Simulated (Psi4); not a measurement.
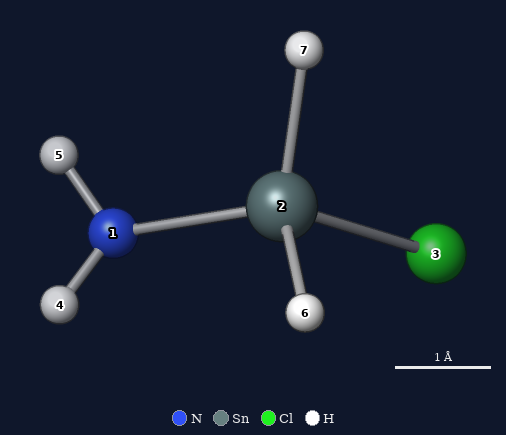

**Figure 1.** The structure as given in the input (ball-and-stick view, seen at a tilt; atoms are numbered from 1 in the order of the input). Sticks mark near contacts. Bond lengths as drawn: Cl–Sn 2.34 Å, H–N 1.01 Å, H–Sn 1.70 Å and N–Sn 2.00 Å.

**SnNH4Cl (charge +1): single-point calculation**

The run: single-point calculation of SnNH4Cl, charge +1, multiplicity 2. Method and program: MP3/def2-SVP, UHF (Psi4 1.11).

The run did not end well. The geometry is that of the parent species in another charge or spin state. The geometry comes from this level: PBE0-D4/def2-TZVP.

The program's output:
```
Psi4 1.11 release

   => Loading Basis Set <=

    Name: DEF2-SVP
    Role: ORBITAL
    Keyword: BASIS

    !!!  WARNING: ECP capability is in beta. Please check occupations closely.  !!!

         ---------------------------------------------------------
                                   SCF
                              UHF Reference
                        1 Threads,   2098 MiB Core
         ---------------------------------------------------------

  ==> Geometry <==

    Molecular point group: c1
    Full point group: C1

    Geometry (in Angstrom), charge = 1, multiplicity = 2:

       Center              X                  Y                   Z               Mass
    ------------   -----------------  -----------------  -----------------  -----------------
         N           -1.452940058077     0.372387741616    -1.326688447404    14.003074004430
         SN           0.082159941923     0.433887741616    -0.042388447404   119.902201630000
         CL           0.366259941923    -1.741012258384     0.759511552596    34.968852682000
         H           -2.283640058077     0.877987741616    -1.057988447404     1.007825032230
         H           -1.236540058077     0.557687741616    -2.294488447404     1.007825032230
         H           -0.307340058077     1.369287741616     1.323111552596     1.007825032230
         H            1.532259941923     0.809287741616    -0.847188447404     1.007825032230

  Running in c1 symmetry.

  Rotational constants: A =      0.30623  B =      0.09212  C =      0.07432 [cm^-1]
  Rotational constants: A =   9180.52776  B =   2761.82448  C =   2228.17106 [MHz]
  Nuclear repulsion =  186.923705781262044

  Charge       = 1
  Multiplicity = 2
  Electrons    = 49
  Nalpha       = 25
  Nbeta        = 24

  ==> Algorithm <==

  SCF Algorithm Type is PK.
  DIIS enabled.
  MOM disabled.
  Fractional occupation disabled.
  Guess Type is SAP.
  Energy threshold   = 1.00e-09
  Density threshold  = 1.00e-06
  Integral threshold = 1.00e-12

  ==> Primary Basis <==

  Basis Set: DEF2-SVP
    Blend: DEF2-SVP
    Number of shells: 36
    Number of basis functions: 78
    Number of Cartesian functions: 82
    Spherical Harmonics?: true
    Max angular momentum: 2

  Core potential: DEF2-SVP
    Number of shells: 4
    Number of ECP primitives: 18
    Number of ECP core electrons: 28
    Max angular momentum: 3

  ==> Integral Setup <==

  Using in-core PK algorithm.
   Calculation information:
      Number of atoms:                   7
      Number of AO shells:              36
      Number of primitives:             73
      Number of atomic orbitals:        82
      Number of basis functions:        78

      Integral cutoff                 1.00e-12
      Number of threads:                 1

  Performing in-core PK
  Using 9495642 doubles for integral storage.
  We computed 201377 shell quartets total.
  Whereas there are 222111 unique shell quartets.

  ==> DiskJK: Disk-Based J/K Matrices <==

    J tasked:                  Yes
    K tasked:                  Yes
    wK tasked:                  No
    Memory [MiB]:             1573
    Schwarz Cutoff:          1E-12

  Minimum eigenvalue in the overlap matrix is 2.1015194673E-02.
  Reciprocal condition number of the overlap matrix is 4.5552784424E-03.
    Using symmetric orthogonalization.

  ==> Pre-Iterations <==

  ==> SAP guess <==

   => Molecular Quadrature <=

    Radial Scheme          =       TREUTLER
    Pruning Scheme         =           NONE
    Nuclear Scheme         =       TREUTLER

    Blocking Scheme        =         OCTREE
    BS radius alpha        =              1
    Pruning alpha          =              1
    Radial Points          =             75
    Spherical Points       =            302
    Total Points           =         151318
    Total Blocks           =           1187
    Max Points             =            256
    Max Functions          =             77
    Weights Tolerance      =       1.00E-15

   -------------------------------------------------------
    Irrep   Nso     Nmo     Nalpha   Nbeta   Ndocc  Nsocc
   -------------------------------------------------------
     A         78      78      25      24      24       1
   -------------------------------------------------------
    Total      78      78      25      24      24       1
   -------------------------------------------------------

  ==> Iterations <==

                        Total Energy        Delta E     RMS |[F,P]|

   @UHF iter   1:  -539.07390792886838   -5.39074e+02   2.64453e-01 ADIIS
   @UHF iter   2:  -724.28185502968074   -1.85208e+02   4.87070e-02 DIIS/ADIIS/DAMP=30%
   @UHF iter   3:  -719.59556255882762    4.68629e+00   3.04917e-02 DIIS/ADIIS/DAMP=30%
   @UHF iter   4:  -724.28044316187209   -4.68488e+00   1.90352e-02 DIIS/ADIIS/DAMP=30%
   @UHF iter   5:  -728.93012225606719   -4.64968e+00   6.50045e-03 DIIS/ADIIS/DAMP=30%
   @UHF iter   6:  -729.12669410834508   -1.96572e-01   3.68921e-03 DIIS/ADIIS/DAMP=30%
   @UHF iter   7:  -729.03185222930665    9.48419e-02   2.30712e-03 DIIS/ADIIS/DAMP=30%
   @UHF iter   8:  -729.18188422726064   -1.50032e-01   1.36239e-03 DIIS/ADIIS/DAMP=30%
   @UHF iter   9:  -729.14715145672551    3.47328e-02   6.16989e-04 DIIS/ADIIS/DAMP=30%
   @UHF iter  10:  -729.16190784500213   -1.47564e-02   2.61920e-04 DIIS/ADIIS/DAMP=30%
[... 130 lines of further cycles ...]
   @UHF iter 141:  -729.15300579286588   -6.30987e-05   3.80757e-05 DIIS/DAMP=30%
   @UHF iter 142:  -729.15293432341707    7.14694e-05   4.49815e-05 DIIS/DAMP=30%
   @UHF iter 143:  -729.15290322309079    3.11003e-05   6.03255e-05 DIIS/DAMP=30%
   @UHF iter 144:  -729.15295206919552   -4.88461e-05   6.69909e-05 DIIS/DAMP=30%
   @UHF iter 145:  -729.15281756667207    1.34503e-04   5.37634e-05 DIIS/DAMP=30%
   @UHF iter 146:  -729.15267225831519    1.45308e-04   9.76084e-05 DIIS/DAMP=30%
   @UHF iter 147:  -729.15259226512160    7.99932e-05   1.25281e-04 DIIS/ADIIS/DAMP=30%
   @UHF iter 148:  -729.15259236291627   -9.77947e-08   1.07407e-04 DIIS/ADIIS/DAMP=30%
   @UHF iter 149:  -729.15270121956587   -1.08857e-04   1.22790e-04 DIIS/ADIIS/DAMP=30%
   @UHF iter 150:  -729.15267714539539    2.40742e-05   1.37339e-04 DIIS/ADIIS/DAMP=30%

PsiException: Could not converge SCF iterations in 150 iterations.

  Failed to converge.
```

Standard output:
```
psi4.driver.p4util.exceptions.SCFConvergenceError: Could not converge SCF iterations in 150 iterations.
```

This output came from the following input.

Input file (calc.py):
```python
import psi4

psi4.set_memory(2200000000)
psi4.set_num_threads(1)
psi4.set_output_file('clh4nsn.out', False)

mol = psi4.geometry("""
1 2
N     -0.972800    -0.020100    -0.835200
Sn     0.562300     0.041400     0.449100
Cl     0.846400    -2.133500     1.251000
H     -1.803500     0.485500    -0.566500
H     -0.756400     0.165200    -1.803000
H      0.172800     0.976800     1.814600
H      2.012400     0.416800    -0.355700
units angstrom
symmetry c1
""")

psi4.set_options({
    'basis': 'def2-SVP',
    'reference': 'uhf',
    'puream': True,
    'e_convergence': 1e-09,
    'd_convergence': 1e-06,
    'scf_type': 'pk',
    'num_frozen_docc': 10,
    'maxiter': 150,
    'mp_type': 'conv',
    'damping_percentage': 30,
    'guess': 'sap',
})

result = psi4.energy('mp3', molecule=mol)
print(f'mp3 energy: {result:.10f} Eh')
```

Command:
```bash
python calc.py
```

What the run reported:

- outcome: not converged
- hardware: 1 thread of Intel Xeon (Granite Rapids), 64 GiB of memory available, shared host
- wall time: 7.5 s
- peak memory: 0.26 GiB

The run did not converge: “psi4.driver.p4util.exceptions.SCFConvergenceError: Could not converge SCF iterations in 150 iterations.” Its last values are not results.
